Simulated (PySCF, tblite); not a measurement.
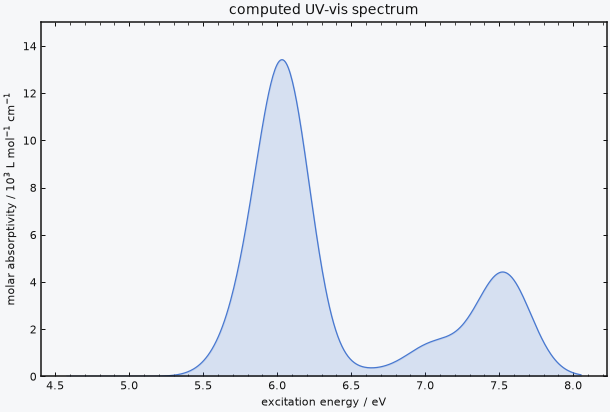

Vertical TDDFT excitations, CAM-B3LYP/def2-SVPD with PySCF 2.14.0, at a GFN2-xTB geometry (a minimum by its frequencies), gas phase. The lowest 8 singlet states are shown; each is broadened by a Gaussian of 1/e half-width 0.25 eV.

### Which molecule gives this spectrum?
A. C₄H₇BrF₂Si, SMILES FC[SiH2]/C(=C\Br)CF
B. C₄H₁₁BFN, SMILES C=C(F)[C@H](C)[BH2-][NH3+]
C. C₄H₈BFN₂, SMILES C=C(F)[C@H]([BH2-][NH3+])C#N

Option A. Its lowest singlet lies at 5.78 eV (f = 0.029) and the brightest of those computed is S2 at 6.05 eV (205 nm), f = 0.197, mainly HOMO → LUMO (61 %).

Note: the tight-binding geometry is rougher than a DFT one and adds to the error; spin-orbit coupling is left out, and with Br it can shift these levels and split any degenerate set; one conformer of a flexible molecule; core orbitals are frozen in the response.
